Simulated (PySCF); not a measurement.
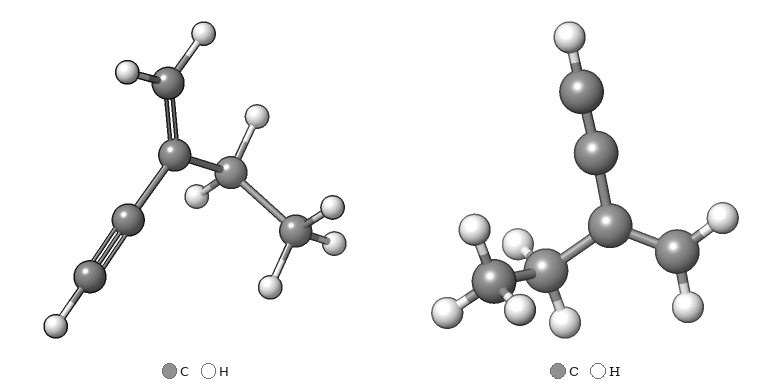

Both panels show the same species.

Computed geometry: PBE0-D3(BJ)/def2-SVP optimisation. No frequency run is at hand to confirm it as a minimum.

Describe the molecule.

The molecule is C6H8. Its SMILES string is `C#CC(=C)CC`. It has no ring. Among its groups: alkene, alkyne. The point group is C1. Coordination: 2 C linear; 2 C trigonal planar; 2 C tetrahedral.

Cost: the PBE0-D3(BJ)/def2-SVP geometry optimisation behind this (14 atoms in its input) took 43 s of wall time on one thread (processor not recorded).
